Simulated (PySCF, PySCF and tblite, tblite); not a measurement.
# C6H6Cl+: a path driven as a shift of bonds, and NMR exchange

Aim: the barrier and rate of a shift of bonds in C6H6Cl+ (`Cl[C+]1C=CCC=C1`), and what it does to NMR lines.

Programs: PySCF 2.14.0 with density-fitted response routines of our own, and tblite 0.8.0. All values are computed, except where a source is named. Atoms count from 0 throughout.

### 1 The starting structure

13 atoms, charge 1, multiplicity 1; geometry from: force field or distance geometry start.

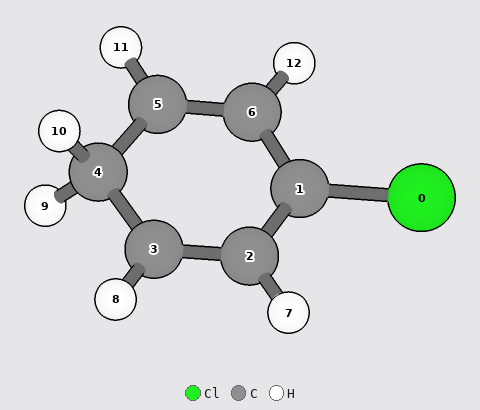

The starting geometry (chlorine green, carbon grey, hydrogen white), atoms numbered.

### 2 GFN2-xTB relaxation, start minimum

Job settings and geometry (Å):

```
{"job": {"xc": "GFN2-xTB", "basis": "xTB", "kind": "relax"}, "charge": 1, "multiplicity": 1}
Cl    -2.272300    -3.384500     3.329700
C     -1.229800    -2.412100     2.367000
C     -0.815500    -1.124000     2.877500
C      0.000000    -0.356700     2.121700
C      0.534600    -0.809500     0.794000
C      0.052200    -2.178000     0.355600
C     -0.767700    -2.926800     1.101900
H     -1.189000    -0.775900     3.839100
H      0.315100     0.609000     2.492300
H      0.230600    -0.077200     0.032800
H      1.627700    -0.815500     0.825900
H      0.404800    -2.553200    -0.597700
H     -1.102900    -3.908000     0.787000
```

The run is started by

```
OMP_NUM_THREADS=1 python ens_run.py task.json out
```

One launch serves the whole session.

The log of the run:

```text
step      E/eV     max force
  0    -543.35923    1.807
  1    -543.45442    0.977
  2    -543.48700    0.490
  3    -543.50773    0.300
  4    -543.51550    0.233
  5    -543.51762    0.142
  6    -543.51921    0.111
  7    -543.52038    0.109
  8    -543.52117    0.061
  9    -543.52144    0.034
 10    -543.52150    0.016
 11    -543.52152    0.011
 12    -543.52154    0.009
 13    -543.52155    0.007
 14    -543.52156    0.005
 15    -543.52156    0.004
 16    -543.52156    0.003
 17    -543.52156    0.002
```

Gain 0.162 eV; displacement 0.04 Å root mean square.

### 3 Relaxed scan, to the middle

Job settings and geometry (Å):

```
{"job": {"xc": "GFN2-xTB", "basis": "xTB", "coordinate": [["d", [9, 4], 1], ["d", [9, 3], -1]], "kind": "drive"}, "charge": 1, "multiplicity": 1}
Cl    -2.261758    -3.366384     3.319917
C     -1.234985    -2.425667     2.388335
C     -0.827232    -1.152759     2.854303
C      0.006125    -0.383812     2.106085
C      0.511035    -0.829691     0.807107
C      0.056865    -2.152447     0.376878
C     -0.777205    -2.907326     1.138489
H     -1.190386    -0.808394     3.811038
H      0.317552     0.588057     2.462703
H      0.271172    -0.080962     0.034290
H      1.612715    -0.789887     0.798738
H      0.406980    -2.521546    -0.576988
H     -1.102983    -3.881539     0.805917
```

The log of the run:

```text
point  coordinate     E/eV
  0     -0.870     -543.47597
  1     -0.720     -543.35731
  2     -0.560     -543.18645
  3     -0.385     -542.99883
  4     -0.200     -542.84640
  5     -0.012     -542.76703
```

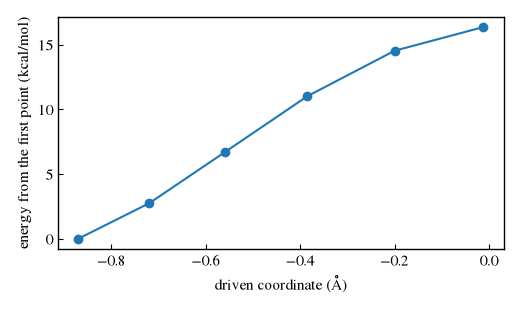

Energy along the scan.

### 4 Relaxed scan, from the middle, back

Job settings and geometry (Å):

```
{"job": {"xc": "GFN2-xTB", "basis": "xTB", "coordinate": [["d", [9, 4], 1], ["d", [9, 3], -1]], "kind": "drive"}, "charge": 1, "multiplicity": 1}
Cl    -2.422797    -3.243665     3.205637
C     -1.287138    -2.356175     2.306310
C     -0.836831    -1.120452     2.764217
C      0.111434    -0.400665     2.030280
C      0.654712    -0.966946     0.799683
C      0.205026    -2.243093     0.396077
C     -0.757570    -2.903361     1.117743
H     -1.198583    -0.733832     3.704832
H      0.554257     0.488715     2.462315
H     -0.285962    -0.107961     0.842455
H      1.511079    -0.516850     0.313385
H      0.649646    -2.710807    -0.470022
H     -1.099055    -3.877605     0.802202
```

The log of the run:

```text
point  coordinate     E/eV
  0     -0.164     -542.82536
  1     -0.302     -542.92280
  2     -0.437     -543.05127
  3     -0.566     -543.19329
  4     -0.686     -543.32225
  5     -0.800     -543.42684
  6     -0.907     -543.49562
  7     -1.008     -543.52070
```

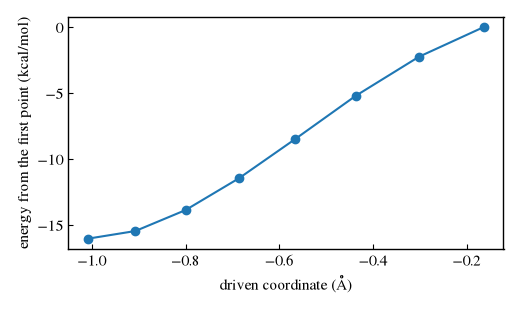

Energy along the scan.

### 5 Relaxed scan, from the middle, on

job is that of step 4.

The log of the run:

```text
point  coordinate     E/eV
  0      0.114     -542.74899
  1      0.257     -542.76759
  2      0.397     -542.82374
  3      0.534     -542.91031
  4      0.663     -543.00410
  5      0.784     -543.08726
  6      0.900     -543.14581
  7      1.007     -543.16619
```

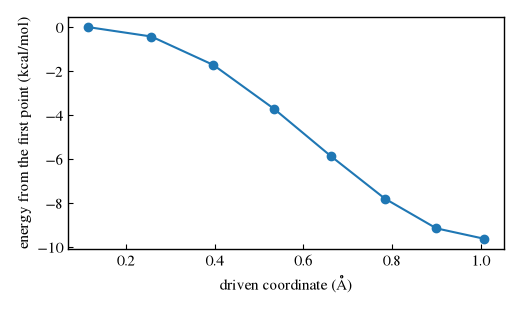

Energy along the scan.

### 6 Nudged elastic band, leg 1

Job settings and geometry (Å):

```
{"job": {"xc": "GFN2-xTB", "basis": "xTB", "kind": "neb"}, "charge": 1, "multiplicity": 1}
Cl    -2.236298    -3.369705     3.335828
C     -1.221834    -2.427584     2.392341
C     -0.806862    -1.156326     2.856227
C      0.015944    -0.385384     2.098492
C      0.501456    -0.827219     0.790718
C      0.040377    -2.148455     0.362930
C     -0.782398    -2.905588     1.134567
H     -1.155912    -0.814926     3.819196
H      0.332825     0.585237     2.453646
H      0.250880    -0.075812     0.023809
H      1.603005    -0.788312     0.766614
H      0.375642    -2.514172    -0.597605
H     -1.112966    -3.878777     0.803972
```

The log of the run:

```text
image   E - E0 / eV
  0       0.0000
  1       0.0364
  2       0.2725
  3       0.7724
  4       0.5809
  5       0.3943
  6       0.3548
```

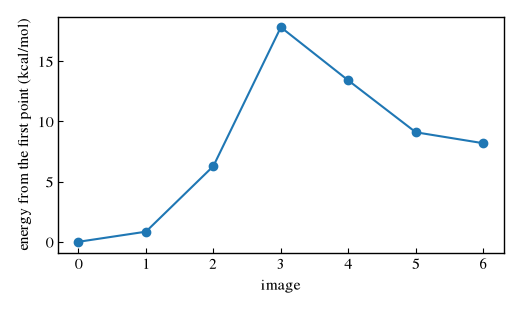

Energy along the band.

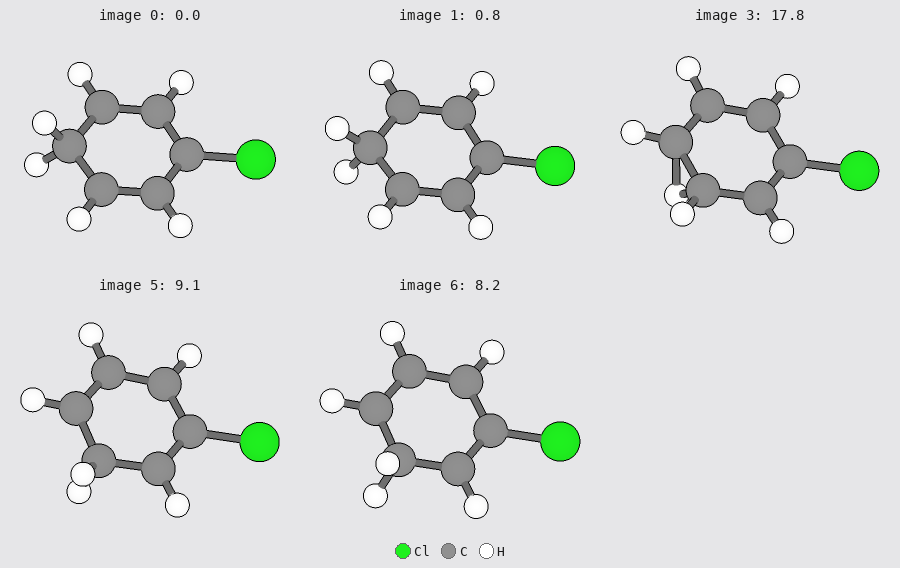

Images along the band, with energies in kcal/mol.

### 7 Saddle search, leg 1

Job settings and geometry (Å):

```
{"job": {"xc": "GFN2-xTB", "basis": "xTB", "kind": "saddle"}, "charge": 1, "multiplicity": 1}
Cl    -2.112998    -1.644130     1.640864
C     -0.965757    -0.762958     0.743800
C     -0.510537     0.468995     1.198900
C      0.433304     1.198368     0.448710
C      0.984090     0.609463    -0.767648
C      0.531509    -0.655787    -1.168006
C     -0.428138    -1.317925    -0.437491
H     -0.860118     0.852442     2.146205
H      0.912106     2.056112     0.908518
H     -0.000693     1.531662    -0.647933
H      1.805031     1.087652    -1.285701
H      0.964330    -1.121668    -2.040292
H     -0.752130    -2.302225    -0.739927
```

The log of the run:

```text
step      E/eV     max force
  0    -542.74913   0.0410
  1    -542.74996   0.0041
  2    -542.74996   0.0000
lowest wavenumbers (cm-1): -802.2 158.9 281.2 334.1 395.8 434.2
```

Point group C1; 1 imaginary mode, 802i cm⁻¹, carried by H9, C4, C3. Steps downhill from it reached both ends.

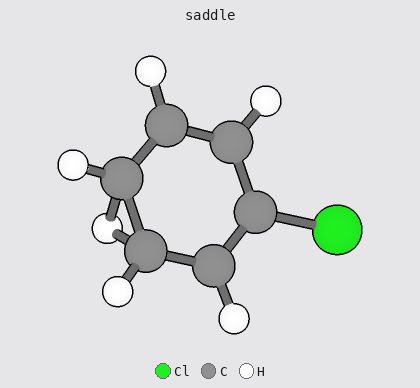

The saddle point.

### 8 DFT refinement, start: B3LYP-D3(BJ)/def2-SVP

Job settings and geometry (Å):

```
{"job": {"xc": "B3LYP", "basis": "def2-SVP", "kind": "refine"}, "charge": 1, "multiplicity": 1}
Cl    -2.261758    -3.366384     3.319917
C     -1.234985    -2.425667     2.388335
C     -0.827232    -1.152759     2.854303
C      0.006125    -0.383812     2.106085
C      0.511035    -0.829691     0.807107
C      0.056865    -2.152447     0.376878
C     -0.777205    -2.907326     1.138489
H     -1.190386    -0.808394     3.811038
H      0.317552     0.588057     2.462703
H      0.271172    -0.080962     0.034290
H      1.612715    -0.789887     0.798738
H      0.406980    -2.521546    -0.576988
H     -1.102983    -3.881539     0.805917
```

The log of the run:

```text
step      E/eV     max force
  0    -18826.92251   0.4731
  1    -18826.96164   0.1931
  2    -18826.96249   0.0159
  3    -18826.96250   0.0014
```

It took 40 s on 1 thread of Arm Neoverse V1, shared host; peak memory 0.57 GiB.

The energy fell by 0.040 eV, and the atoms moved 0.02 Å (root mean square).

**DFT refinement, saddle of leg 1: B3LYP-D3(BJ)/def2-SVP**

Job settings and geometry (Å):

```
{"job": {"xc": "B3LYP", "basis": "def2-SVP", "kind": "refine"}, "charge": 1, "multiplicity": 1}
Cl    -2.114668    -1.641612     1.638365
C     -0.962633    -0.763838     0.744282
C     -0.505650     0.466099     1.202045
C      0.433822     1.198144     0.449267
C      0.984122     0.610248    -0.767805
C      0.533449    -0.656319    -1.167254
C     -0.429086    -1.316896    -0.439087
H     -0.850544     0.849107     2.150715
H      0.902235     2.066622     0.899234
H     -0.008459     1.524664    -0.645331
H      1.808697     1.086527    -1.281387
H      0.971054    -1.125942    -2.035870
H     -0.762339    -2.296805    -0.747174
```

The log of the run:

```text
step      E/eV     max force
  0    -18826.09354   1.0029
  1    -18826.17605   0.3748
  2    -18826.18002   0.0756
  3    -18826.18055   0.0191
  4    -18826.18055   0.0249
  5    -18826.18057   0.0041
```

Run time: 60 s. Hardware: 1 thread of Arm Neoverse V1, shared host; peak memory 0.57 GiB.

The energy fell by 0.087 eV, and the atoms moved 0.04 Å (root mean square).

DFT refinement, end: B3LYP-D3(BJ)/def2-SVP:

Job settings and geometry (Å):

```
{"job": {"xc": "B3LYP", "basis": "def2-SVP", "kind": "refine"}, "charge": 1, "multiplicity": 1}
Cl    -2.416316    -3.256482     3.220220
C     -1.273096    -2.384337     2.290188
C     -0.930908    -1.090628     2.620782
C      0.040839    -0.345807     1.833000
C      0.627254    -1.031203     0.691990
C      0.265924    -2.319120     0.387031
C     -0.670721    -2.991825     1.170516
H     -1.384675    -0.610221     3.476155
H      0.837992     0.041831     2.492496
H     -0.400202     0.614296     1.509434
H      1.352928    -0.502699     0.090266
H      0.703020    -2.824083    -0.461823
H     -0.948182    -4.006746     0.920481
```

The log of the run:

```text
step      E/eV     max force
  0    -18826.58013   0.4729
  1    -18826.61412   0.1254
  2    -18826.61460   0.0090
```

It took 32 s on 1 thread of Arm Neoverse V1, shared host; peak memory 0.57 GiB.

Gain 0.034 eV; displacement 0.02 Å root mean square.

### 9 Shieldings, start: PBE0/pcSseg-1

Job settings and geometry (Å):

```
{"job": {"kind": "nmr", "xc": "PBE0", "basis": "pcSseg-1", "pop": false}, "charge": 1, "multiplicity": 1}
Cl    -2.261438    -3.365364     3.319329
C     -1.225640    -2.417672     2.380369
C     -0.830612    -1.140563     2.871922
C      0.007438    -0.371397     2.115033
C      0.509220    -0.831299     0.808693
C      0.058681    -2.161596     0.364675
C     -0.779498    -2.925524     1.126706
H     -1.204068    -0.803285     3.839924
H      0.322654     0.612415     2.474709
H      0.271113    -0.073951     0.027160
H      1.622452    -0.789371     0.798398
H      0.412670    -2.533505    -0.601237
H     -1.115079    -3.911242     0.801131
```

The log of the run:

```text
coarse grid: 11864 points
cycle   1  E = -691.5914689029  dE =  1.361e+00  |g| = 3.502e-01  |ddm| = 3.535e+00
cycle   2  E = -691.5558796637  dE =  3.559e-02  |g| = 5.427e-01  |ddm| = 9.624e-01
cycle   3  E = -691.6238084957  dE = -6.793e-02  |g| = 6.953e-02  |ddm| = 5.431e-01
cycle   4  E = -691.6244326239  dE = -6.241e-04  |g| = 5.186e-02  |ddm| = 1.088e-01
cycle   5  E = -691.6251589375  dE = -7.263e-04  |g| = 8.205e-03  |ddm| = 4.731e-02
cycle   6  E = -691.6251726979  dE = -1.376e-05  |g| = 2.584e-03  |ddm| = 1.059e-02
cycle   7  E = -691.6251747168  dE = -2.019e-06  |g| = 5.844e-04  |ddm| = 3.913e-03
final grid: 111232 points
cycle   8  E = -691.6654754342  dE = -2.741e-05  |g| = 6.586e-03  |ddm| = 3.318e-02
cycle   9  E = -691.6654689959  dE =  6.438e-06  |g| = 8.031e-03  |ddm| = 1.606e-02
cycle  10  E = -691.6654866638  dE = -1.767e-05  |g| = 1.183e-03  |ddm| = 1.016e-02
cycle  11  E = -691.6654869602  dE = -2.963e-07  |g| = 2.253e-04  |ddm| = 1.607e-03
cycle  12  E = -691.6654869729  dE = -1.278e-08  |g| = 7.647e-05  |ddm| = 2.765e-04
cycle  13  E = -691.6654869742  dE = -1.272e-09  |g| = 3.202e-05  |ddm| = 8.934e-05
cycle  14  E = -691.6654869745  dE = -2.418e-10  |g| = 9.890e-06  |ddm| = 3.339e-05
converged SCF energy = -691.6654869745

GIAO shielding tensors (ppm)
atom      isotropic    diamagn.    paramagn.     s11        s22        s33       span
  0 Cl     408.537    1140.116    -731.579    186.003    444.247    595.362    409.360
  1 C      -22.726     253.727    -276.454   -115.882    -79.911    127.614    243.496
  2 C       39.658     250.369    -210.711    -61.739     27.239    153.473    215.212
  3 C       -2.210     255.497    -257.707   -135.631    -38.807    167.809    303.440
  4 C      136.026     251.192    -115.167     87.160    140.083    180.833     93.672
  5 C       -2.212     255.518    -257.730   -135.634    -38.812    167.810    303.443
  6 C       39.661     250.250    -210.590    -61.735     27.242    153.475    215.210
  7 H       22.899      28.133      -5.235     19.653     21.632     27.411      7.758
  8 H       22.140      29.303      -7.163     19.730     20.370     26.319      6.590
  9 H       26.376      31.222      -4.846     21.710     24.592     32.826     11.117
 10 H       26.378      27.513      -1.135     21.712     24.589     32.832     11.120
 11 H       22.140      29.151      -7.011     19.729     20.370     26.319      6.590
 12 H       22.899      28.034      -5.135     19.653     21.632     27.411      7.758
```

Wall time 15 s (1 thread of Arm Neoverse V1, shared host); peak memory 0.82 GiB.

Key values: HOMO -13.44 eV, LUMO -8.52 eV.

(Continued in part 2 of 2.)
